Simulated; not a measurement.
**The In2S2 bilayer (AB) under a gate**

Wanted: Fermi level and gate voltage of the In2S2 bilayer (AB) as it is charged.

Calculated with an electronic-structure code; plane-wave DFT, LDA, built-in PAW.

## (1) The structure

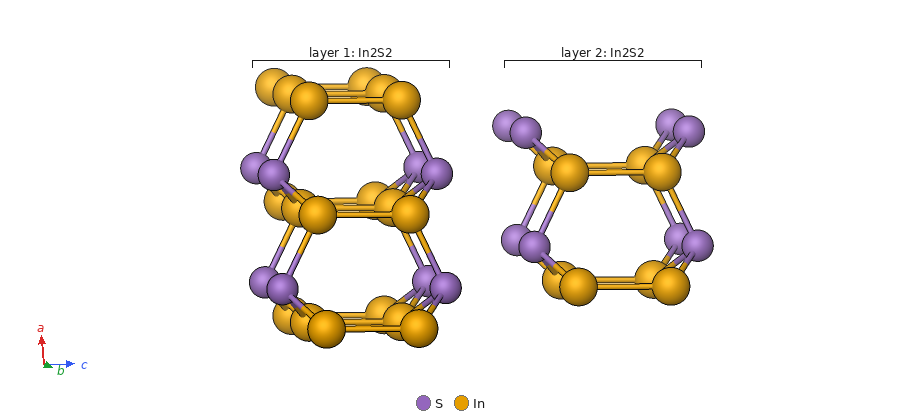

The cell as given, from the side, with the c axis across the page (sulfur purple, indium orange). 2×2×1 cells are drawn. Some periodic images of atoms are drawn too.

The cell holds 8 atoms: 4 S and 4 In. Cell: a = 3.900 Å, b = 3.900 Å, c = 57.025 Å, α = 90.0°, β = 90.0°, γ = 120.0°. Regions: layer 1: In2S2, 4 atoms (2 S and 2 In); layer 2: In2S2, 4 atoms (2 S and 2 In). Vacuum lies along c.

Coordinates:

```cif
data_structure
_symmetry_space_group_name_H-M 'P 1'
_symmetry_Int_Tables_number 1
_cell_length_a 3.9000
_cell_length_b 3.9000
_cell_length_c 57.0251
_cell_angle_alpha 90.000
_cell_angle_beta 90.000
_cell_angle_gamma 120.000
_cell_volume 751.15
loop_
_atom_site_label
_atom_site_type_symbol
_atom_site_fract_x
_atom_site_fract_y
_atom_site_fract_z
_atom_site_occupancy
S1 S 0.33333 0.66667 0.38579 1
In2 In 0.00000 0.00000 0.40484 1
In3 In 0.00000 0.00000 0.45465 1
S4 S 0.33333 0.66667 0.47370 1
S5 S 0.66667 0.33333 0.52630 1
In6 In 0.33333 0.66667 0.54535 1
In7 In 0.33333 0.66667 0.59516 1
S8 S 0.66667 0.33333 0.61421 1
```

## (2) Relaxation

The starting cell is a guess, so the in-plane lattice and the atoms are relaxed first, with the slab cut off from its images along the normal.

The input, input.yaml:

```yaml
crystal:
  lattice:
    - [3.9, 0.0, 0.0]
    - [-1.95, 3.3774990748, 0.0]
    - [0.0, 0.0, 57.0251121992]
  atoms:
    - { symbol: S, position: [0.3333333333, 0.6666666667, 0.3857949446] }
    - { symbol: In, position: [0.0, 0.0, 0.4048440618] }
    - { symbol: In, position: [0.0, 0.0, 0.454646682] }
    - { symbol: S, position: [0.3333333333, 0.6666666667, 0.4736957992] }
    - { symbol: S, position: [0.6666666667, 0.3333333333, 0.5263042008] }
    - { symbol: In, position: [0.3333333333, 0.6666666667, 0.545353318] }
    - { symbol: In, position: [0.3333333333, 0.6666666667, 0.5951559382] }
    - { symbol: S, position: [0.6666666667, 0.3333333333, 0.6142050554] }
  periodic: [true, true, false]
kpoints:
  mp_grid: { grid: [12, 12, 1] }
hamiltonian:
  xc: lda
scf:
  occupations: { method: fermi_dirac, width: 0.05 }
  convergence: { dr2_threshold: 1.0e-09 }
relax:
  f_tol: 0.004
  max_steps: 90
  cell: {}
output:
  write_potential: true
  write_density: true
  volumetric_format: npy
```

Started as:

```
dft run input.yaml --threads 4 --pin off --max-ram 12288MiB --backend cpu --events-out ev --progress --plain --runs-dir out
```

Numbers of over 12 decimals in the logs are rounded to 6 here.

Log:

```text
Warning: relax.cell: scf.convergence.dr2_threshold = 1e-9 eV is looser than the 1.50899039986e-10 eV advised for a relaxation that steers and ends on the stress (1e-10 eV for each atom of the cell: 8, times the square of relax.cell.stress_2d_tol = 0.05 N/m over 23.0 Å (the atoms' height at the walk's start and 5 Å past either face), 2.172e-2 GPa, over a crystal's default 0.05). What an SCF threshold leaves in a stress goes as its square root, and in the free energy as the threshold itself, and one threshold admits the most on a small cell: [figures from the program's tests cut] Set scf.convergence.dr2_threshold to 1.50899039986e-10 eV or tighter. [rest of the remark cut]
Engine: dft, aarch64-unknown-linux-gnu
Pseudopotentials: kind: paw
Pseudopotential: S, paw, valence charge 6, recommended cutoff 420 eV (normal), S.paw
Pseudopotential: In, paw, valence charge 13, recommended cutoff 420 eV (normal), In.paw
Functional definition: SPW92
  exchange = slater_x
  correlation = pw_c
Crystal: 8 atoms, lattice volume = 751.149 Å³
Basis set: ecut = 420 eV, 14891 PW (Γ)
Bands: 46, of which v1, the nominal top of the filled ones, is band 38 counted from 1 (37 counted from 0)
Symmetry: 6 space group operations
Space group: P3m1 (ITA 156), of the structure as read, at distance tolerance 9.1e-5 Å
k-points: 19 of 144 (time reversal used)
Non-local potential: S, projectors of the file, l = 0: 2, l = 1: 2, l = 2: 2
Non-local potential: In, projectors of the file, l = 0: 2, l = 1: 2, l = 2: 2, l = 3: 2
PAW form: soft (Blöchl's): semilocal exchange-correlation on the pseudo side does not see the compensation charge
PAW frozen core: S, regenerated for the run's functional, and the local potential with it (the file was generated under x = pbe(κ = 0.804, μ = 0.219515), c = pbe(β = 0.066725))
PAW frozen core: In, regenerated for the run's functional, and the local potential with it (the file was generated under x = pbe(κ = 0.804, μ = 0.219515), c = pbe(β = 0.066725))
PAW one-centre angular grid: S, 110 points (default); XC on 64 Gauss nodes
PAW one-centre angular grid: In, 590 points (default); XC on 64 Gauss nodes
Initial density: superposition of atomic densities (neutral atoms: chi_scale 0, normalization atom), corrected by the library's trained network
Initial wavefunctions: pseudopotential atomic-orbital guess
Functional: x = slater, c = lda
SCF iter   1: F=—  HF=-25310.748965 eV  |F-HF|=—  |Δ(HF+E_count)|=         —  Δρ=4.71e-3  dr2=2.58e-1  ethr=1.77e-3  ⟨swp⟩=14.2  Hψ=5726  notcnv=0
preconditioner: auto → Resta (q_TF=auto, 1.862 Å⁻¹)  ε∞=1.8  [insulator: Δε(μ)=0.864 eV  Ē_g=13.289 eV  σ=0.050 eV  W_gap=1.00  n_scr=38 (ndim 8)  ℏωp=11.8 eV  f_vac=0.708  D(μ)=0.00/eV (n_scr^D=0)  ε∞_Penn≈1.8  vacuum switching on, ρ_ref=1.3e-2 e/Å³]
SCF iter   2: F=—  HF=-25310.701815 eV  |F-HF|=—  |Δ(HF+E_count)|=   4.71e-2  Δρ=1.88e-3  dr2=1.08e-1  ethr=3.40e-4  ⟨swp⟩=4.7  Hψ=2083  notcnv=0  defer=68
SCF iter   3: F=—  HF=-25310.691698 eV  |F-HF|=—  |Δ(HF+E_count)|=   1.01e-2  Δρ=1.21e-3  dr2=6.06e-2  ethr=1.42e-4  ⟨swp⟩=4.4  Hψ=1621  notcnv=0  defer=66
SCF iter   4: F=—  HF=-25310.685776 eV  |F-HF|=—  |Δ(HF+E_count)|=   5.92e-3  Δρ=6.54e-4  dr2=4.68e-3  ethr=7.98e-5  ⟨swp⟩=2.6  Hψ=1243  notcnv=0  defer=66
SCF iter   5: F=—  HF=-25310.685081 eV  |F-HF|=—  |Δ(HF+E_count)|=   6.94e-4  Δρ=3.00e-4  dr2=7.82e-4  ethr=6.16e-6  ⟨swp⟩=2.3  Hψ=1555  notcnv=0  defer=66
SCF iter   6: F=—  HF=-25310.685072 eV  |F-HF|=—  |Δ(HF+E_count)|=   9.92e-6  Δρ=6.61e-5  dr2=5.93e-5  ethr=1.03e-6  ⟨swp⟩=3.7  Hψ=1727  notcnv=0  defer=66
SCF iter   7: F=—  HF=-25310.685073 eV  |F-HF|=—  |Δ(HF+E_count)|=   1.93e-6  Δρ=2.66e-5  dr2=4.15e-5  ethr=7.81e-8  ⟨swp⟩=3.0  Hψ=1649  notcnv=0  defer=66
SCF iter   8: F=—  HF=-25310.685066 eV  |F-HF|=—  |Δ(HF+E_count)|=   7.12e-6  Δρ=1.44e-5  dr2=3.00e-6  ethr=5.46e-8  ⟨swp⟩=2.1  Hψ=876  notcnv=0  defer=66
SCF iter   9: F=—  HF=-25310.685229 eV  |F-HF|=—  |Δ(HF+E_count)|=   1.63e-4  Δρ=9.24e-6  dr2=1.74e-6  ethr=3.95e-9  ⟨swp⟩=2.8  Hψ=1774  notcnv=0  defer=66
SCF iter  10: F=—  HF=-25310.685229 eV  |F-HF|=—  |Δ(HF+E_count)|=   2.95e-7  Δρ=3.88e-6  dr2=3.32e-7  ethr=2.29e-9  ⟨swp⟩=2.6  Hψ=1640  notcnv=0  defer=66
SCF iter  11: F=—  HF=-25310.685229 eV  |F-HF|=—  |Δ(HF+E_count)|=   5.85e-8  Δρ=6.51e-7  dr2=8.43e-9  ethr=4.36e-10  ⟨swp⟩=2.7  Hψ=1580  notcnv=0  defer=66
SCF iter  12: F=—  HF=-25310.685229 eV  |F-HF|=—  |Δ(HF+E_count)|=   2.30e-9  Δρ=3.34e-7  dr2=6.64e-9  ethr=1.11e-11  ⟨swp⟩=3.0  Hψ=2162  notcnv=0  defer=66
SCF iter  13: F=-25310.685229 eV  HF=-25310.685229 eV  |F-HF|=5.06e-10  |Δ(HF+E_count)|=  4.80e-10  Δρ=1.82e-7  dr2=6.12e-10  ethr=1.32e-12  ⟨swp⟩=9.5  Hψ=7031  notcnv=0
SCF 1 converged in 13 iterations: F = -25310.685229 eV  dr2 = 6.12e-10
  greatest PAW one-centre occupation: 0.983 electrons in one spin orbital (limit 2), on the In atom at site 5 (counted from 0), in its partial waves of l = 2
relax step   1: F+E_penalty+E_count = -25310.68522865 eV  Δ(F+E_penalty+E_count) = +0.000e0 eV  max|allowed force component| = 6.567e-1 eV/Å  Δτ_max = 0.0000 Å  P = -2.046 N/m  Ω = 751.149 Å³  fix = [c, alpha, beta]  reactions: c +0.000 N/m  (13 SCF iters, accepted)
Crystal: 8 atoms, lattice volume = 722.588 Å³
Basis set: ecut = 420 eV, 14075 PW (Γ)
Initial density: handed on by an earlier stage of this run
Initial wavefunctions: those handed on with the density
iter 1 solved again at ethr=1.04e-4 eV; its pass at ethr=3.10e-3 eV (dr2=7.87e-2 eV) is discarded
SCF iter   1: F=—  HF=-25310.549609 eV  |F-HF|=—  |Δ(HF+E_count)|=         —  Δρ=4.33e-3  dr2=7.90e-2  ethr=1.04e-4  ⟨swp⟩=3.1  Hψ=6517  notcnv=0
preconditioner: auto → Resta (q_TF=auto, 1.874 Å⁻¹)  ε∞=1.8  [insulator: Δε(μ)=1.493 eV  Ē_g=13.445 eV  σ=0.050 eV  W_gap=1.00  n_scr=34 (ndim 8)  ℏωp=12.0 eV  f_vac=0.712  D(μ)=0.00/eV (n_scr^D=0)  ε∞_Penn≈1.8  vacuum switching on, ρ_ref=1.3e-2 e/Å³]
SCF iter   2: F=—  HF=-25310.528119 eV  |F-HF|=—  |Δ(HF+E_count)|=   2.15e-2  Δρ=2.16e-3  dr2=2.28e-2  ethr=1.04e-4  ⟨swp⟩=4.1  Hψ=1701  notcnv=0
SCF iter   3: F=—  HF=-25310.529745 eV  |F-HF|=—  |Δ(HF+E_count)|=   1.63e-3  Δρ=1.04e-3  dr2=5.97e-2  ethr=3.00e-5  ⟨swp⟩=4.4  Hψ=2197  notcnv=0  defer=7  recentre
SCF iter   4: F=—  HF=-25310.522720 eV  |F-HF|=—  |Δ(HF+E_count)|=   7.03e-3  Δρ=2.54e-4  dr2=2.41e-3  ethr=3.00e-5  ⟨swp⟩=3.3  Hψ=1322  notcnv=0  defer=17
SCF iter   5: F=—  HF=-25310.522484 eV  |F-HF|=—  |Δ(HF+E_count)|=   2.36e-4  Δρ=1.12e-4  dr2=1.04e-4  ethr=3.17e-6  ⟨swp⟩=3.1  Hψ=1670  notcnv=0  defer=17
[...]
SCF iter  12: F=—  HF=-25310.808371 eV  |F-HF|=—  |Δ(HF+E_count)|=  1.13e-10  Δρ=2.24e-7  dr2=1.77e-9  ethr=1.32e-12  ⟨swp⟩=11.6  Hψ=7084  notcnv=0
SCF iter  13: F=-25310.808371 eV  HF=-25310.808371 eV  |F-HF|=0.00e0  |Δ(HF+E_count)|=  3.97e-10  Δρ=8.68e-8  dr2=3.42e-10  ethr=1.32e-12  ⟨swp⟩=7.7  Hψ=5795  notcnv=0
SCF 3 converged in 13 iterations: F = -25310.808371 eV  dr2 = 3.42e-10
  greatest PAW one-centre occupation: 0.983 electrons in one spin orbital (limit 2), on the In atom at site 6 (counted from 0), in its partial waves of l = 2
relax step   3: F+E_penalty+E_count = -25310.80837121 eV  Δ(F+E_penalty+E_count) = -1.231e-1 eV  max|allowed force component| = 1.272e-1 eV/Å  Δτ_max = 0.0909 Å  P = -1.398 N/m  Ω = 727.338 Å³  energy of the carried Pulay correction = +1.027e-3 eV  fix = [c, alpha, beta]  reactions: c -0.000 N/m  (13 SCF iters, accepted)
[...]
relax step   4: F+E_penalty+E_count = -25310.82050606 eV  Δ(F+E_penalty+E_count) = -1.213e-2 eV  max|allowed force component| = 7.106e-2 eV/Å  Δτ_max = 0.0315 Å  P = +0.664 N/m  Ω = 715.011 Å³  energy of the carried Pulay correction = +1.572e-3 eV  fix = [c, alpha, beta]  reactions: c +0.000 N/m  (11 SCF iters, accepted)
[...]
relax step   5: F+E_penalty+E_count = -25310.82194417 eV  Δ(F+E_penalty+E_count) = -1.438e-3 eV  max|allowed force component| = 1.035e-2 eV/Å  Δτ_max = 0.0237 Å  P = +0.035 N/m  Ω = 717.412 Å³  energy of the carried Pulay correction = +1.465e-3 eV  fix = [c, alpha, beta]  reactions: c +0.000 N/m  (10 SCF iters, accepted)
[...]
relax step   6: F+E_penalty+E_count = -25310.82196556 eV  Δ(F+E_penalty+E_count) = -2.139e-5 eV  max|allowed force component| = 8.017e-3 eV/Å  Δτ_max = 0.0143 Å  P = -0.053 N/m  Ω = 717.851 Å³  energy of the carried Pulay correction = +1.446e-3 eV  fix = [c, alpha, beta]  reactions: c -0.000 N/m  (10 SCF iters, accepted)
[...]
relax step   7: F+E_penalty+E_count = -25310.82201597 eV  Δ(F+E_penalty+E_count) = -5.041e-5 eV  max|allowed force component| = 1.158e-3 eV/Å  Δτ_max = 0.0057 Å  P = -0.001 N/m  Ω = 717.767 Å³  energy of the carried Pulay correction = +1.449e-3 eV  fix = [c, alpha, beta]  reactions: c -0.000 N/m  (8 SCF iters, accepted)
Initial wavefunctions: pseudopotential atomic-orbital guess (no wavefunctions were taken with the density)
iter 1 solved again at ethr=2.48e-7 eV; its pass at ethr=3.10e-3 eV (dr2=1.88e-4 eV) is discarded
SCF iter   1: F=—  HF=-25310.820495 eV  |F-HF|=—  |Δ(HF+E_count)|=         —  Δρ=2.65e-5  dr2=7.80e-7  ethr=2.48e-7  ⟨swp⟩=5.6  Hψ=9482  notcnv=0
SCF iter   2: F=—  HF=-25310.820658 eV  |F-HF|=—  |Δ(HF+E_count)|=   1.63e-4  Δρ=1.26e-5  dr2=1.69e-7  ethr=1.03e-9  ⟨swp⟩=3.5  Hψ=2374  notcnv=0
SCF iter   3: F=—  HF=-25310.820658 eV  |F-HF|=—  |Δ(HF+E_count)|=   5.98e-8  Δρ=2.18e-6  dr2=1.06e-7  ethr=2.22e-10  ⟨swp⟩=2.8  Hψ=1677  notcnv=0
SCF iter   4: F=—  HF=-25310.820658 eV  |F-HF|=—  |Δ(HF+E_count)|=   7.58e-9  Δρ=1.50e-6  dr2=1.68e-7  ethr=1.40e-10  ⟨swp⟩=2.8  Hψ=1318  notcnv=0
SCF iter   5: F=—  HF=-25310.820658 eV  |F-HF|=—  |Δ(HF+E_count)|=   1.54e-8  Δρ=4.21e-7  dr2=1.17e-8  ethr=1.40e-10  ⟨swp⟩=1.8  Hψ=973  notcnv=0
SCF iter   6: F=-25310.820658 eV  HF=-25310.820658 eV  |F-HF|=2.95e-10  |Δ(HF+E_count)|=   1.83e-9  Δρ=1.01e-7  dr2=3.12e-10  ethr=1.32e-12  ⟨swp⟩=13.5  Hψ=8232  notcnv=0
SCF 8 converged in 6 iterations: F = -25310.820658 eV  dr2 = 3.12e-10
relax step   8: F+E_penalty+E_count = -25310.82065804 eV  Δ(F+E_penalty+E_count) = +1.358e-3 eV  max|allowed force component| = 1.475e-3 eV/Å  Δτ_max = 0.0000 Å  P = -0.003 N/m  Ω = 717.767 Å³  fix = [c, alpha, beta]  reactions: c -0.000 N/m  stress off target by 3.08e-3 N/m on what of the cell is left free  SCF on the basis re-selected at this cell (its energy is not comparable with the rows above)  (6 SCF iters)
basis re-selected at this cell: Δ(F+E_penalty+E_count) = +1.358e-3 eV, ΔP = -0.002 N/m vs the last step (what re-selecting the basis moved, of the pressure what is left beyond the Pulay correction that the steps carried, after the strain that the cell walked since its last selection, with what the two solves' SCF thresholds leave and, on support functions, any second-order correction that the steps lacked; it is no m [...]
WARN: The output density's exchange-correlation potential varies sharply where the density is thin. Do not read a vacuum level from v_tot or v_xc, or from such a field of the output density. On a cell that repeats whose density bears no net charge and no dipole along the vacuum's axis use v_es (v_loc + v_h of the components); under efield.dipole_correction with no amplitude use v_es + v_field, which holds any externa [...]
SCF converged after 6 iterations
Free energy (F): -25310.820658 eV
Harris-Foulkes:  -25310.820658 eV  (|F-HF|=2.95e-10)
Internal energy: -25310.820658 eV  (E = F + TS)
E sigma→0 (E₀):  -25310.820658 eV
Entropy (-TS):   -0.000000 eV (-0.000 meV/atom)
Fermi energy:    -5.471152 eV
--- Per-component energies (eV) ---
  E_band       = -1209.034291
  E_kinetic    = 1404.399322
  E_local      = -388315.812206  (includes V_loc(G=0)·N_el)
  E_nonlocal   = 1600.933535
  E_hartree    = 193047.451105
  E_xc         = -1237.632106
  E_vxc        = -753.511661  (∫ρ·V_xc dr)
  E_paw        = -18339.908995  (= ΣΔE_a)
  E_vpaw       = -1239.944510  (= ΣTr[D̂ρ^β])
  E_aug_tail   = 0.000110  (compensation charges beyond the density's cutoff)
  E_ewald      = 186527.997642
  E_core_change = 1.750936  (= ΣΔE_core)
  E_smearing   = -0.000000  (= −TS)
  E_closure    = -0.000000  (closes the sum)
  Σ components = -25310.820658   (vs F -25310.820658, Δ=0.00e0)
--- Forces (eV/Å), atoms counted from 1 ---
  atom   1  S      0.00000000    -0.00000000    -0.00045443
  atom   2  In     0.00000000     0.00000000     0.00111067
  atom   3  In     0.00000000     0.00000000    -0.00046701
  atom   4  S      0.00000000    -0.00000000     0.00134772
  atom   5  S      0.00000000    -0.00000000    -0.00146170
  atom   6  In     0.00000000     0.00000000     0.00048751
  atom   7  In     0.00000000     0.00000000    -0.00098298
  atom   8  S      0.00000000    -0.00000000     0.00052746
  max |Σ_I F_I| component: 1.07e-4 eV/Å
--- 2D stress c σ (N/m, compression-positive) ---
       -0.003084      -0.000000      -0.000000
        0.000000      -0.003084      -0.000000
       -0.000000      -0.000000      -0.000000
  P = ½ c Tr σ = -0.0031 N/m
--- Band table (eV; the first three rows and the last of 19) ---
  k-point 0: bands = [... 34 lower, -7.1468, -7.1468, -7.0559, -6.2682, -4.8634, -4.2431, -3.3332, -3.2778, ... 4 higher]
  k-point 1: bands = [... 34 lower, -7.3017, -7.2151, -6.8697, -6.2176, -4.4732, -4.0066, -2.9848, -2.9155, ... 4 higher]
  k-point 2: bands = [... 34 lower, -7.5134, -7.4006, -6.7576, -6.2491, -3.8464, -3.6173, -2.6730, -2.6112, ... 4 higher]
  k-point 18: bands = [... 34 lower, -8.1060, -8.0055, -7.5616, -7.4182, -3.9591, -3.9014, -2.9097, -2.9097, ... 4 higher]
  the weakly bound empty levels are not read free of the cell's end (no_gap_told)
--- Relaxed structure (7 steps of the walk, 6 accepted, 1 SCFs on fresh bases) ---
  F+E_penalty+E_count = -25310.82065804 eV   max|allowed force component| = 1.475e-3 eV/Å   (the final SCF, on the basis selected at the relaxed cell)
  cell:  # Å, volume = 717.7671 Å³
    - [3.812355, 0.0, 0]
    - [-1.906178, 3.301597, 0]
    - [0, 0, 57.0251121992]
  atoms:
    - { symbol: S, position: [0.333333, 0.666667, 0.386129] }
    - { symbol: In, position: [-1.850371707600888e-17, -3.238150488543893e-17, 0.406777] }
    - { symbol: In, position: [-1.850371707600888e-17, -3.238150488543893e-17, 0.454884] }
    - { symbol: S, position: [0.333333, 0.666667, 0.475557] }
    - { symbol: S, position: [0.666667, 0.333333, 0.524442] }
    - { symbol: In, position: [0.333333, 0.666667, 0.545115] }
    - { symbol: In, position: [0.333333, 0.666667, 0.593224] }
    - { symbol: S, position: [0.666667, 0.333333, 0.613871] }
```

It took 2.6 min on 4 threads of Arm Neoverse V2, shared host; peak memory 1.3 GiB; 10 min of CPU time.

The steps of the relaxation:

```
step  energy less that of the first step (eV)  largest force component (eV/Å)  volume (Å³)
   1                                   0.0000                          0.6567       751.15
   2                                   0.1626                          1.7838       722.59
   3                                  -0.1231                          0.1272       727.34
   4                                  -0.1353                          0.0711       715.01
   5                                  -0.1367                          0.0103       717.41
   6                                  -0.1367                          0.0080       717.85
   7                                  -0.1368                          0.0012       717.77
  8*                                  -0.1354                          0.0015       717.77
```

Relaxation steps marked * repeat the geometry before them on a plane-wave basis chosen anew for their cell, so energy and pressure can jump there. Relaxation step 2 was tried and not accepted.

Forces are held to the 6 operations that the run works with; a distortion that breaks them can't arise in this run.

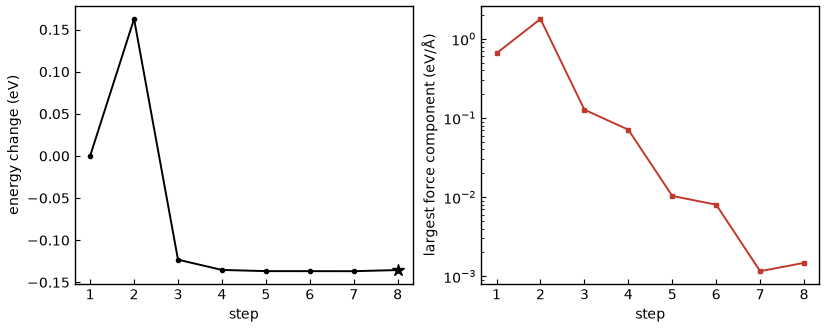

Energy and largest force along the relaxation. Stars mark steps on a basis chosen anew.

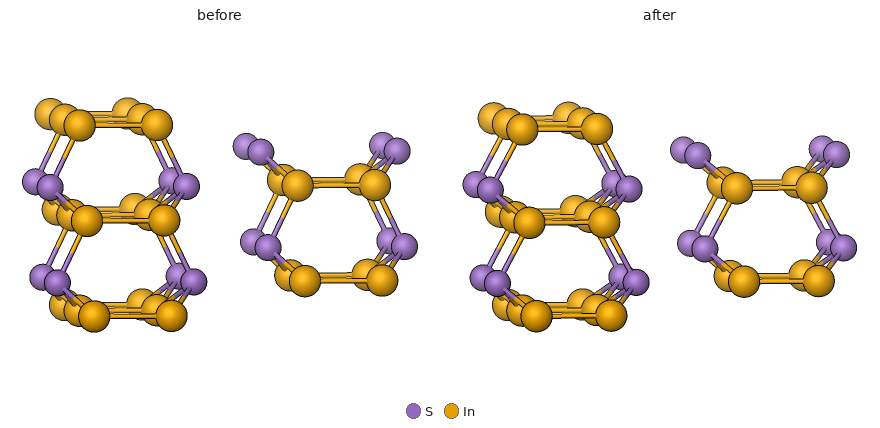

Before and after, at one scale.

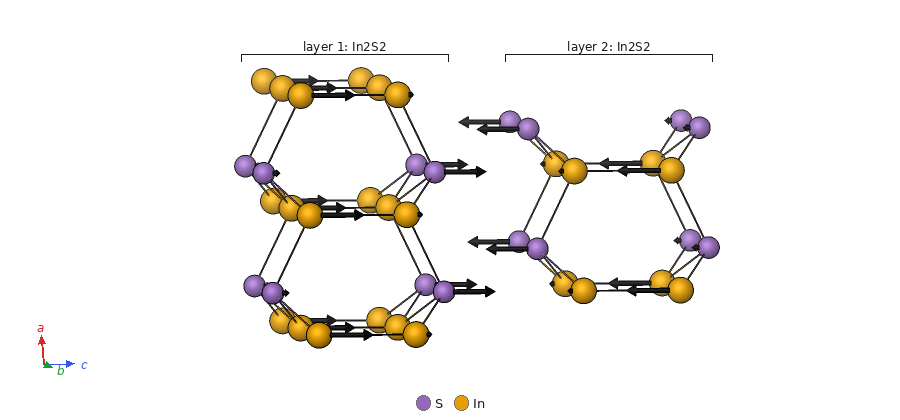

Displacements in the relaxation, exaggerated, measured against the changing cell; the longest in the cell stands for 0.11 Å. 2×2×1 cells are drawn. Some periodic images of atoms are drawn too.

```
cell as run  before  after  change
      a (Å)   3.900  3.812  -2.2 %
      b (Å)   3.900  3.812  -2.2 %
```

The atoms that moved most (Å, along periodic axes as changes of fractional coordinates times the final cell, across vacuum about the mean position):

```
atom     dx     dy      dz  length
 In2  0.000  0.000   0.110   0.110
 In7  0.000  0.000  -0.110   0.110
  S5  0.000  0.000  -0.106   0.106
  S4  0.000  0.000   0.106   0.106
  S1  0.000  0.000   0.019   0.019
  S8  0.000  0.000  -0.019   0.019
 In6  0.000  0.000  -0.014   0.014
 In3  0.000  0.000   0.014   0.014
```

The lattice constant a goes from 3.900 to 3.812 Å.

(Continued in part 2 of 3.)

[Logs are printed without paths, hosts, clocks, repeated set-up lines and the standing remarks that a program may print on its own settings, such as how far it seeks lower states.]

[Hosts, paths, dates, database ids (printed as entryN), source tags and the programs' standing remarks are cut or masked in the printed files.]

[Maps of the electrostatic potential energy from the program leave out the sawtooth potential of an applied field or a dipole correction, so their vacuum need not be flat; planar profiles and work functions include it.]
